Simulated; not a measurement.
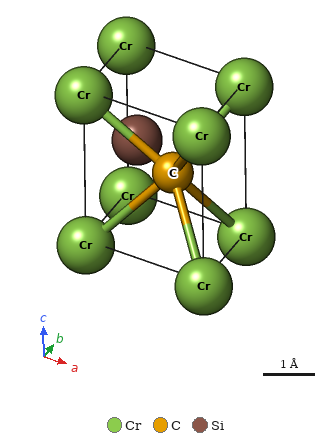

**Figure 1.** The structure as given in the input (ball-and-stick view of the cell of the calculation, seen at an oblique angle).

CrSiC: geometry relaxation (part 1 of 2)

The run: geometry relaxation of CrSiC (defect cell, 3 atoms in the cell). Method and program: DFT with PBE, PAW plane waves, spin-polarised.

The structure is a cell with a generated defect. Figures and captions count atoms from 1; the log counts them from 0 in places.

Input file
```yaml
crystal:
  lattice:
    - [3.446299, -0.067952, -0.032867]
    - [-1.781998, 2.895265, -0.023823]
    - [-0.032059, -0.045341, 3.133182]
  atoms:
    - { symbol: Cr, position: [0.001622, 0.993479, 0.967656] }
    - { symbol: C, position: [0.639175, 0.298912, 0.525369] }
    - { symbol: Si, position: [0.224711, 0.608064, 0.526762] }
kpoints:
  mp_grid: { grid: [6, 6, 6], shift: [0.0, 0.0, 0.0] }
magnetization:
  spin_polarized: true
scf:
  occupations: { method: fermi_dirac }
  lower_state_search: "off"
hamiltonian:
  pseudopotentials: { kind: paw }
  xc: pbe
basis:
  ecutwfc: 420
  fft_grid_basis: typed
relax:
  max_steps: 80
output:
  forces: true
  stress: true
  eigenvalues: true
  bader: true
  populations: true
  elf: true
  write_potential: true
  volumetric_format: npy
  dos:
    e_range: [-12, 8]
    de: 0.05
    projected: { site_lists: { C: [C], Cr: [Cr], Si: [Si] } }
  write_density: true
checkpoint:
  read: saved_state
```

Machine: 2 threads of Intel Xeon (Granite Rapids), 16 GiB of memory available, shared host.

Run as:
```bash
dft run input.yaml --threads 2 --pin off --max-ram 4096MiB --backend cpu --events-out ev --progress --plain --runs-dir out
```

The program's output
```
Warning: output.stress: scf.convergence.dr2_threshold = 1e-7 eV (the SCF's general default) is looser than the 3e-10 eV advised for a printed stress (1e-10 eV for each atom of the cell: 3). What an SCF threshold leaves in a stress goes as its square root, and in the free energy as the threshold itself, and one threshold admits the most on a small cell: of the crystals measured, under no hybrid functional and no lock of the moments, on runs that ended without the residual-converged pass, on stresses that held no estimate of that error, the worst erred by over 100 MPa in a component at 1e-7 eV an atom and by under 5 at 1e-10. Every solve of this run answers to scf.convergence.dr2_threshold, and the tensor of one is reported: a single SCF on the reported geometry and on this run's grids (its basis.xc_grid and basis.ecutrho_ratio typed), with scf.convergence.dr2_threshold at 3e-10 eV or tighter, prints it and tightens no other solve. Else set scf.convergence.dr2_threshold to 3e-10 eV or tighter. The threshold is an SCF's pass mark: one that does not reach it within its budget of iterations ends unconverged, or closes short of it on a stop that the run arms, and scf.convergence.dr2_threshold's page says what that costs each kind of run
Warning: checkpoint.read: basis.xc_grid differs: saved 1, current 2 (points along each axis for each point of the dense box; where the key is left out runs that use forces, runs that use the stress, dielectric runs by a finite field, finite-displacement phonons, runs of phonons.displacement_patterns under a GGA or a meta-GGA, phonons by method: dfpt, dielectric runs by the response, runs on support functions, runs on PAW files under a meta-GGA or a hybrid on one, runs at kind: all_electron or under a hybrid on a GGA, runs under a text's formulas of a gradient, and runs on PAW files that evaluate rPW86 or Becke's exchange or LYP's correlation can take a finer level, which can go by the root key accuracy; a number is taken as typed: the saved number, typed, holds this deck to the state's level, where the deck is accepted there); the SCF iterates at this deck's level from the saved density; a trajectory continued from that state goes on on another energy surface; basis.xc_grid: 1, typed and accepted, keeps it on the saved one
band count auto-derived: 17 (N_el = 22.0; filled up to band 11; 15 by the electrons, moments and atoms)
Engine: dft, x86_64-unknown-linux-gnu
Pseudopotentials: kind: paw
Pseudopotential: Cr, paw, valence charge 14, recommended cutoff 420 eV (normal), Cr.paw
Pseudopotential: C, paw, valence charge 4, recommended cutoff 420 eV (normal), C.paw
Pseudopotential: Si, paw, valence charge 4, recommended cutoff 420 eV (normal), Si.paw
Functional definition: PBE
  parameter kappa = 0.804
  parameter beta = 0.06672455060314922
  exchange = pbe_x(kappa = kappa, mu = beta*pi^2/3)
  correlation = pbe_c(beta = beta)
Crystal: 3 atoms, lattice volume = 30.874 Å³
Basis set: ecut = 420 eV, 609 PW (Γ), exchange–correlation on 48×48×48 points (8 copies of the dense FFT grid, shifted against one another)
Bands: 17, of which v1, the nominal top of the filled ones, is band 11 counted from 1 (10 counted from 0)
Symmetry: 1 space group operations
Space group: P1 (ITA 1), of the structure as read, at distance tolerance 3.1e-5 Å
k-points: 112 of 216 (time reversal used)
Non-local potential: Cr, projectors of the file, l = 0: 3, l = 1: 2, l = 2: 3, l = 3: 1
Non-local potential: C, projectors of the file, l = 0: 2, l = 1: 2, l = 2: 1
Non-local potential: Si, projectors of the file, l = 0: 2, l = 1: 2, l = 2: 2
PAW form: soft (Blöchl's): semilocal exchange-correlation on the pseudo side does not see the compensation charge
PAW one-centre angular grid: Cr, 590 points (default); XC on 64 Gauss nodes
PAW one-centre angular grid: C, 110 points (default); XC on 64 Gauss nodes
PAW one-centre angular grid: Si, 110 points (default); XC on 64 Gauss nodes
Initial density: read from a saved state, or passed on in memory by an earlier SCF of this step, an earlier step, the calling program or the single point that the run made first
Initial wavefunctions: pseudopotential atomic-orbital guess
Functional: x = pbe(κ = 0.804, μ = 0.2195149727645171), c = pbe(β = 0.06672455060314922)
iter 1 solved again at ethr=1.75e-6 eV; its pass at ethr=3.10e-3 eV (dr2=3.85e-4 eV) is discarded
SCF iter   1: F=—  HF=-4261.119679 eV  |F-HF|=—  |Δ(HF+E_count)|=         —  Δρ=4.23e-3 (↑3.09e-3 ↓4.23e-3)  dr2=3.36e-4  dr2_m=2.78e-3  M=2.383 μB ∫|m|=2.540 μB  β_m=0.30  ethr=1.75e-6  ⟨swp⟩=2.3  Hψ=26612  notcnv=0
preconditioner: auto → none  [metal: Δε(μ)=0.007 eV  Ē_g=9.027 eV  σ=0.100 eV  W_gap=0.02  n_scr=8 (ndim 8)  ℏωp=25.0 eV  f_vac=0.000  D(μ)=1.93/eV (n_scr^D=20)]
SCF iter   2: F=—  HF=-4261.132921 eV  |F-HF|=—  |Δ(HF+E_count)|=   1.32e-2  Δρ=2.97e-3 (↑2.17e-3 ↓2.97e-3)  dr2=1.61e-4  dr2_m=1.37e-3  M=2.382 μB ∫|m|=2.541 μB  β_m=0.65  ethr=1.53e-6  ⟨swp⟩=2.0  Hψ=5325  notcnv=0
SCF iter   3: F=—  HF=-4261.146327 eV  |F-HF|=—  |Δ(HF+E_count)|=   1.34e-2  Δρ=1.08e-3 (↑1.08e-3 ↓6.21e-4)  dr2=1.07e-3  dr2_m=2.06e-5  M=2.379 μB ∫|m|=2.538 μB  β_m=0.41  ethr=7.33e-7  ⟨swp⟩=2.0  Hψ=7331  notcnv=0
SCF iter   4: F=—  HF=-4261.146188 eV  |F-HF|=—  |Δ(HF+E_count)|=   1.40e-4  Δρ=1.03e-4 (↑1.03e-4 ↓6.72e-5)  dr2=4.21e-6  dr2_m=8.85e-7  M=2.382 μB ∫|m|=2.541 μB  β_m=0.43  ethr=7.33e-7  ⟨swp⟩=2.9  Hψ=6889  notcnv=0
SCF iter   5: F=—  HF=-4261.146187 eV  |F-HF|=—  |Δ(HF+E_count)|=   5.00e-7  Δρ=4.26e-5 (↑4.26e-5 ↓3.68e-5)  dr2=2.54e-7  dr2_m=3.05e-7  M=2.382 μB ∫|m|=2.541 μB  β_m=0.51  ethr=1.91e-8  ⟨swp⟩=2.2  Hψ=5072  notcnv=0
SCF iter   6: F=—  HF=-4261.146189 eV  |F-HF|=—  |Δ(HF+E_count)|=   2.31e-6  Δρ=3.15e-5 (↑3.15e-5 ↓1.86e-5)  dr2=1.10e-7  dr2_m=1.49e-7  M=2.382 μB ∫|m|=2.541 μB  β_m=0.65  ethr=4.55e-10  ⟨swp⟩=9.0  Hψ=23832  notcnv=0
iter 7 did not close the SCF: its close was put off for a magnetic moment that had not settled (scf_convergence_deferred on its scf_iter line)
SCF iter   7: F=-4261.146190 eV  HF=-4261.146190 eV  |F-HF|=3.11e-8  |Δ(HF+E_count)|=   4.68e-7  Δρ=2.08e-5 (↑2.08e-5 ↓9.20e-6)  dr2=5.17e-8  dr2_m=6.18e-8  M=2.383 μB ∫|m|=2.541 μB  β_m=0.82  ethr=4.55e-10  ⟨swp⟩=8.4  Hψ=22630  notcnv=0
iter 8 did not close the SCF: its close was put off for a magnetic moment that had not settled (scf_convergence_deferred on its scf_iter line)
SCF iter   8: F=-4261.146190 eV  HF=-4261.146190 eV  |F-HF|=3.09e-8  |Δ(HF+E_count)|=   2.98e-8  Δρ=1.21e-5 (↑1.21e-5 ↓4.32e-6)  dr2=4.08e-8  dr2_m=1.55e-8  M=2.383 μB ∫|m|=2.542 μB  β_m=0.86  ethr=2.35e-10  ⟨swp⟩=5.1  Hψ=19004  notcnv=0
SCF iter   9: F=-4261.146190 eV  HF=-4261.146190 eV  |F-HF|=1.57e-10  |Δ(HF+E_count)|=  7.06e-10  Δρ=1.32e-6 (↑1.32e-6 ↓9.80e-7)  dr2=6.29e-10  dr2_m=2.31e-10  M=2.383 μB ∫|m|=2.542 μB  ethr=1.86e-10  ⟨swp⟩=4.9  Hψ=18747  notcnv=0
SCF 1 converged in 9 iterations: F = -4261.146190 eV  dr2 = 6.29e-10
  greatest PAW one-centre occupation: 1.000 electrons in one spin orbital (limit 2), on the Cr atom at site 0 (counted from 0), in its partial waves of l = 0
relax step   1: F+E_penalty+E_count = -4261.14618992 eV  Δ(F+E_penalty+E_count) = +0.000e0 eV  max|allowed force component| = 4.494e0 eV/Å  Δτ_max = 0.0000 Å  (9 SCF iters, accepted)
Initial density: handed on by an earlier stage of this run
Initial wavefunctions: those handed on with the density
iter 1 solved again at ethr=1.42e-4 eV; its pass at ethr=3.10e-3 eV (dr2=3.13e-2 eV) is discarded
SCF iter   1: F=—  HF=-4261.495086 eV  |F-HF|=—  |Δ(HF+E_count)|=         —  Δρ=9.54e-3 (↑9.00e-3 ↓9.54e-3)  dr2=3.05e-2  dr2_m=1.76e-2  M=2.369 μB ∫|m|=2.536 μB  β_m=0.30  ethr=1.42e-4  ⟨swp⟩=1.0  Hψ=17622  notcnv=0  defer=1
preconditioner: auto → none  [metal: Δε(μ)=0.013 eV  Ē_g=9.013 eV  σ=0.100 eV  W_gap=0.03  n_scr=8 (ndim 8)  ℏωp=25.0 eV  f_vac=0.000  D(μ)=1.81/eV (n_scr^D=20)]
SCF iter   2: F=—  HF=-4261.490992 eV  |F-HF|=—  |Δ(HF+E_count)|=   4.09e-3  Δρ=6.50e-3 (↑6.29e-3 ↓6.50e-3)  dr2=8.99e-3  dr2_m=9.07e-3  M=2.358 μB ∫|m|=2.526 μB  β_m=0.47  ethr=1.39e-4  ⟨swp⟩=1.4  Hψ=4237  notcnv=0  defer=1
SCF iter   3: F=—  HF=-4261.500389 eV  |F-HF|=—  |Δ(HF+E_count)|=   9.40e-3  Δρ=8.21e-3 (↑8.21e-3 ↓5.27e-3)  dr2=5.91e-2  dr2_m=2.07e-3  M=2.375 μB ∫|m|=2.545 μB  β_m=0.47  ethr=4.09e-5  ⟨swp⟩=2.0  Hψ=7382  notcnv=0  defer=1
SCF iter   4: F=—  HF=-4261.493233 eV  |F-HF|=—  |Δ(HF+E_count)|=   7.16e-3  Δρ=1.93e-3 (↑1.93e-3 ↓1.23e-3)  dr2=9.87e-4  dr2_m=5.20e-4  M=2.347 μB ∫|m|=2.519 μB  β_m=0.53  ethr=4.09e-5  ⟨swp⟩=2.6  Hψ=7305  notcnv=0  defer=1
SCF iter   5: F=—  HF=-4261.493442 eV  |F-HF|=—  |Δ(HF+E_count)|=   2.08e-4  Δρ=5.51e-4 (↑5.51e-4 ↓3.78e-4)  dr2=8.81e-5  dr2_m=4.81e-5  M=2.345 μB ∫|m|=2.517 μB  β_m=0.54  ethr=4.49e-6  ⟨swp⟩=1.7  Hψ=5327  notcnv=0  defer=1
SCF iter   6: F=—  HF=-4261.493463 eV  |F-HF|=—  |Δ(HF+E_count)|=   2.16e-5  Δρ=4.27e-4 (↑4.27e-4 ↓2.25e-4)  dr2=1.75e-5  dr2_m=2.87e-5  M=2.341 μB ∫|m|=2.514 μB  β_m=0.77  ethr=4.01e-7  ⟨swp⟩=11.0  Hψ=31591  notcnv=0
SCF iter   7: F=—  HF=-4261.493483 eV  |F-HF|=—  |Δ(HF+E_count)|=   1.98e-5  Δρ=2.29e-4 (↑2.29e-4 ↓8.32e-5)  dr2=1.63e-5  dr2_m=5.15e-6  M=2.337 μB ∫|m|=2.510 μB  β_m=0.82  ethr=7.97e-8  ⟨swp⟩=10.9  Hψ=28620  notcnv=0
SCF iter   8: F=-4261.493482 eV  HF=-4261.493482 eV  |F-HF|=4.18e-7  |Δ(HF+E_count)|=   6.41e-7  Δρ=5.48e-5 (↑5.48e-5 ↓2.58e-5)  dr2=7.25e-7  dr2_m=3.71e-7  M=2.335 μB ∫|m|=2.508 μB  ethr=7.43e-8  ⟨swp⟩=9.5  Hψ=25531  notcnv=0
SCF 2 converged in 8 iterations: F = -4261.493482 eV  dr2 = 7.25e-7
  Residual-converged pass: ⟨swp⟩=1.0  Hψ=4706  notcnv=0  max |occ|·‖R‖ = 7.0e-9 eV (tolerance 1.0e-8 eV)  dr2=7.25e-7  dr2_m=3.71e-7  dr2_onsite=3.16e-7  max |Δocc| = 3.0e-10
relax step   2: F+E_penalty+E_count = -4261.49348203 eV  Δ(F+E_penalty+E_count) = -3.473e-1 eV  max|allowed force component| = 3.167e0 eV/Å  Δτ_max = 0.0465 Å  (8 SCF iters, dr2 threshold 1.00e-4 eV, accepted)
[... from here on the SCF iterations and repeated set-up lines of each step are left out, up to the last step ...]
SCF 3 converged in 9 iterations: F = -4261.930788 eV  dr2 = 4.56e-7
relax step   3: F+E_penalty+E_count = -4261.93078839 eV  Δ(F+E_penalty+E_count) = -4.373e-1 eV  max|allowed force component| = 8.683e-1 eV/Å  Δτ_max = 0.1492 Å  (9 SCF iters, dr2 threshold 1.00e-4 eV, accepted)
SCF 4 converged in 8 iterations: F = -4262.025797 eV  dr2 = 4.03e-7
relax step   4: F+E_penalty+E_count = -4262.02579736 eV  Δ(F+E_penalty+E_count) = -9.501e-2 eV  max|allowed force component| = 6.960e-1 eV/Å  Δτ_max = 0.0767 Å  (8 SCF iters, dr2 threshold 5.67e-5 eV, accepted)
SCF 5 converged in 8 iterations: F = -4261.978979 eV  dr2 = 1.16e-6
relax step   5: F+E_penalty+E_count = -4261.97897860 eV  Δ(F+E_penalty+E_count) = +4.682e-2 eV  max|allowed force component| = 1.533e0 eV/Å  Δτ_max = 0.1951 Å  (8 SCF iters, dr2 threshold 3.64e-5 eV, rejected (line search))
SCF 6 converged in 10 iterations: F = -4262.099400 eV  dr2 = 2.43e-9
relax step   6: F+E_penalty+E_count = -4262.09939974 eV  Δ(F+E_penalty+E_count) = -7.360e-2 eV  max|allowed force component| = 2.359e-1 eV/Å  Δτ_max = 0.0976 Å  (10 SCF iters, accepted)
SCF 7 converged in 8 iterations: F = -4262.107122 eV  dr2 = 9.05e-8
relax step   7: F+E_penalty+E_count = -4262.10712163 eV  Δ(F+E_penalty+E_count) = -7.722e-3 eV  max|allowed force component| = 3.640e-2 eV/Å  Δτ_max = 0.0673 Å  (8 SCF iters, dr2 threshold 6.40e-6 eV, accepted)
SCF 8 converged in 8 iterations: F = -4262.107101 eV  dr2 = 1.00e-8
relax step   8: F+E_penalty+E_count = -4262.10710057 eV  Δ(F+E_penalty+E_count) = +2.106e-5 eV  max|allowed force component| = 3.225e-2 eV/Å  Δτ_max = 0.0103 Å  (8 SCF iters, rejected (line search))
SCF 9 converged in 8 iterations: F = -4262.107122 eV  dr2 = 3.18e-9
relax step   9: F+E_penalty+E_count = -4262.10712172 eV  Δ(F+E_penalty+E_count) = -9.457e-8 eV  max|allowed force component| = 3.642e-2 eV/Å  Δτ_max = 0.0000 Å  (8 SCF iters, accepted)
SCF 10 converged in 7 iterations: F = -4262.107102 eV  dr2 = 7.70e-8
relax step  10: F+E_penalty+E_count = -4262.10710229 eV  Δ(F+E_penalty+E_count) = +1.943e-5 eV  max|allowed force component| = 3.222e-2 eV/Å  Δτ_max = 0.0104 Å  (7 SCF iters, rejected (line search))
SCF 11 converged in 7 iterations: F = -4262.107216 eV  dr2 = 3.88e-8
relax step  11: F+E_penalty+E_count = -4262.10721585 eV  Δ(F+E_penalty+E_count) = -9.413e-5 eV  max|allowed force component| = 2.494e-2 eV/Å  Δτ_max = 0.0050 Å  (7 SCF iters, accepted)
SCF 12 converged in 8 iterations: F = -4262.107273 eV  dr2 = 3.42e-9
relax step  12: F+E_penalty+E_count = -4262.10727326 eV  Δ(F+E_penalty+E_count) = -5.740e-5 eV  max|allowed force component| = 1.317e-2 eV/Å  Δτ_max = 0.0130 Å  (8 SCF iters, dr2 threshold 2.92e-7 eV, accepted)
SCF 13 converged in 7 iterations: F = -4262.107265 eV  dr2 = 8.94e-8
relax step  13: F+E_penalty+E_count = -4262.10726546 eV  Δ(F+E_penalty+E_count) = +7.798e-6 eV  max|allowed force component| = 2.209e-2 eV/Å  Δτ_max = 0.0089 Å  (7 SCF iters, rejected (line search))
SCF 14 converged in 8 iterations: F = -4262.107273 eV  dr2 = 1.36e-9
relax step  14: F+E_penalty+E_count = -4262.10727326 eV  Δ(F+E_penalty+E_count) = -2.893e-9 eV  max|allowed force component| = 1.315e-2 eV/Å  Δτ_max = 0.0000 Å  (8 SCF iters, accepted)
SCF 15 converged in 7 iterations: F = -4262.107265 eV  dr2 = 7.76e-8
relax step  15: F+E_penalty+E_count = -4262.10726514 eV  Δ(F+E_penalty+E_count) = +8.120e-6 eV  max|allowed force component| = 2.204e-2 eV/Å  Δτ_max = 0.0087 Å  (7 SCF iters, rejected (line search))
SCF 16 converged in 7 iterations: F = -4262.107292 eV  dr2 = 1.45e-8
relax step  16: F+E_penalty+E_count = -4262.10729209 eV  Δ(F+E_penalty+E_count) = -1.883e-5 eV  max|allowed force component| = 2.593e-3 eV/Å  Δτ_max = 0.0042 Å  (7 SCF iters, accepted)
SCF 17 converged in 8 iterations: F = -4262.107356 eV  dr2 = 1.16e-8
relax step  17: F+E_penalty+E_count = -4262.10735563 eV  Δ(F+E_penalty+E_count) = -6.355e-5 eV  max|allowed force component| = 1.295e-2 eV/Å  Δτ_max = 0.0169 Å  (8 SCF iters, accepted)
SCF 18 converged in 9 iterations: F = -4262.108282 eV  dr2 = 2.08e-8
relax step  18: F+E_penalty+E_count = -4262.10828183 eV  Δ(F+E_penalty+E_count) = -9.262e-4 eV  max|allowed force component| = 6.054e-2 eV/Å  Δτ_max = 0.0520 Å  (9 SCF iters, accepted)
SCF 19 converged in 8 iterations: F = -4262.109948 eV  dr2 = 1.05e-7
relax step  19: F+E_penalty+E_count = -4262.10994761 eV  Δ(F+E_penalty+E_count) = -1.666e-3 eV  max|allowed force component| = 2.152e-2 eV/Å  Δτ_max = 0.0614 Å  (8 SCF iters, dr2 threshold 3.66e-6 eV, accepted)
SCF 20 converged in 8 iterations: F = -4262.109963 eV  dr2 = 8.43e-9
relax step  20: F+E_penalty+E_count = -4262.10996281 eV  Δ(F+E_penalty+E_count) = -1.519e-5 eV  max|allowed force component| = 3.558e-2 eV/Å  Δτ_max = 0.0141 Å  (8 SCF iters, accepted)
SCF 21 converged in 7 iterations: F = -4262.110119 eV  dr2 = 1.87e-8
relax step  21: F+E_penalty+E_count = -4262.11011928 eV  Δ(F+E_penalty+E_count) = -1.565e-4 eV  max|allowed force component| = 1.671e-3 eV/Å  Δτ_max = 0.0052 Å  (7 SCF iters, dr2 threshold 1.60e-7 eV, accepted)
iter 1 solved again at ethr=8.51e-11 eV; its pass at ethr=3.10e-3 eV (dr2=1.87e-8 eV) is discarded
SCF iter   1: F=—  HF=-4262.110119 eV  |F-HF|=—  |Δ(HF+E_count)|=         —  Δρ=8.96e-6 (↑8.96e-6 ↓4.25e-6)  dr2=1.87e-8  dr2_m=9.81e-9  M=2.036 μB ∫|m|=2.212 μB  β_m=0.30  ethr=8.51e-11  ⟨swp⟩=1.0  Hψ=12992  notcnv=0
preconditioner: auto → none  [metal: Δε(μ)=0.035 eV  Ē_g=9.114 eV  σ=0.100 eV  W_gap=0.09  n_scr=8 (ndim 8)  ℏωp=25.0 eV  f_vac=0.000  D(μ)=0.98/eV (n_scr^D=8)]
SCF iter   2: F=-4262.110119 eV  HF=-4262.110119 eV  |F-HF|=9.88e-9  |Δ(HF+E_count)|=   1.33e-9  Δρ=6.24e-6 (↑1.65e-6 ↓6.24e-6)  dr2=1.22e-8  dr2_m=3.63e-9  M=2.036 μB ∫|m|=2.212 μB  ethr=8.51e-11  ⟨swp⟩=6.9  Hψ=16893  notcnv=0
SCF 22 converged in 2 iterations: F = -4262.110119 eV  dr2 = 1.22e-8
relax step  22: F+E_penalty+E_count = -4262.11011929 eV  Δ(F+E_penalty+E_count) = -3.050e-9 eV  max|allowed force component| = 1.630e-3 eV/Å  Δτ_max = 0.0000 Å  (2 SCF iters, accepted)
```

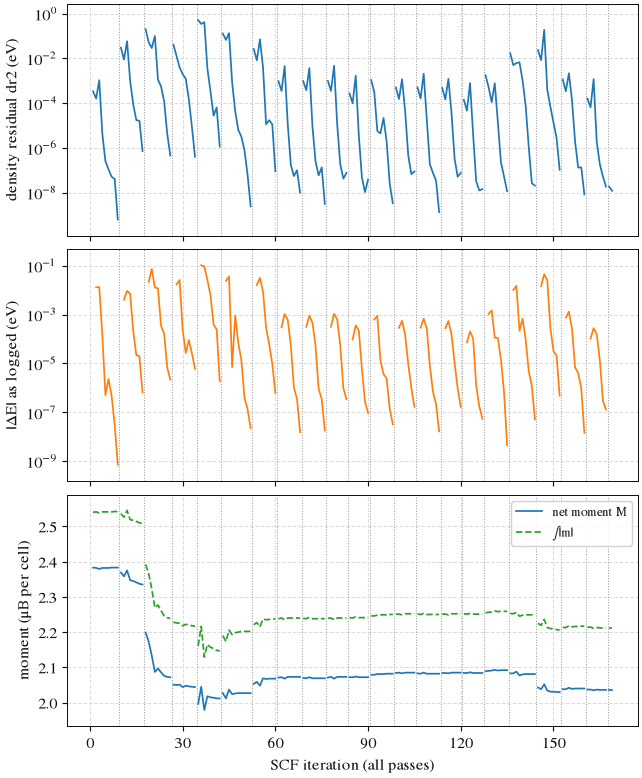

**Figure 2.** Convergence of the self-consistent field: density residual dr2, size of the energy change and magnetic moment against the SCF iteration. The dotted lines part the SCF passes of the relaxation: geometry steps, rejected trials and re-solves on a re-selected basis. The 22 passes take 2 to 10 iterations each, 169 in all. The net moment goes from 2.4 to 2.0 μB per cell.

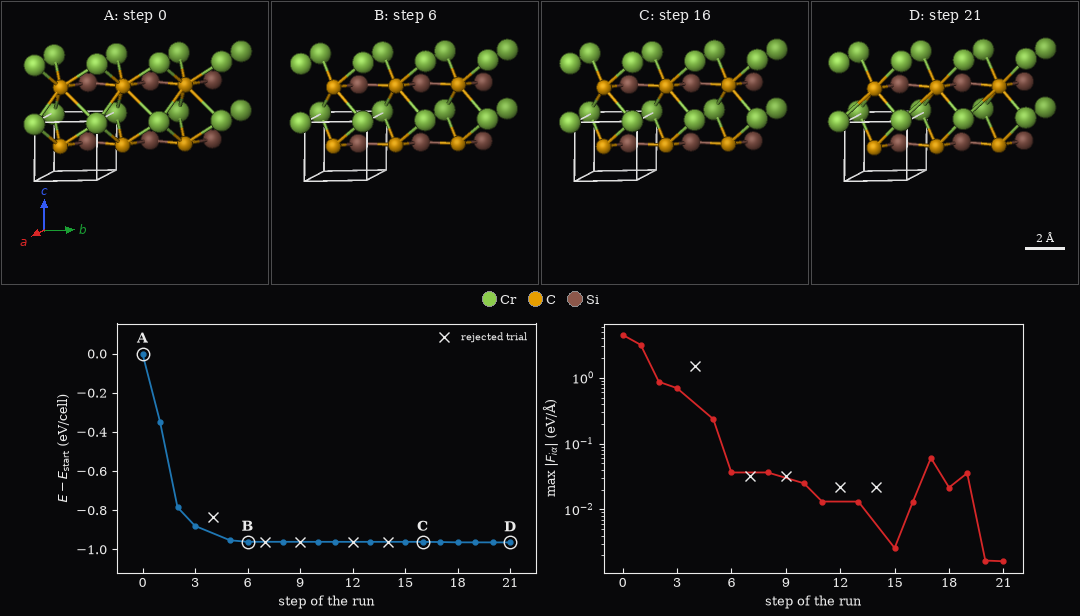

**Figure 3.** Frames of the relaxation (ball-and-stick view of the cell of the calculation, repeated 1 × 3 × 2, seen slightly off an axis) above the curves, on which the letters mark them (the first geometry is step 0 here and step 1 in the log).

Run time: the run behind this (3 atoms in its input) needed 1.7 min on 2 threads of Intel Xeon 6975P-C (Granite Rapids). The machine was shared, and the program was a development build.
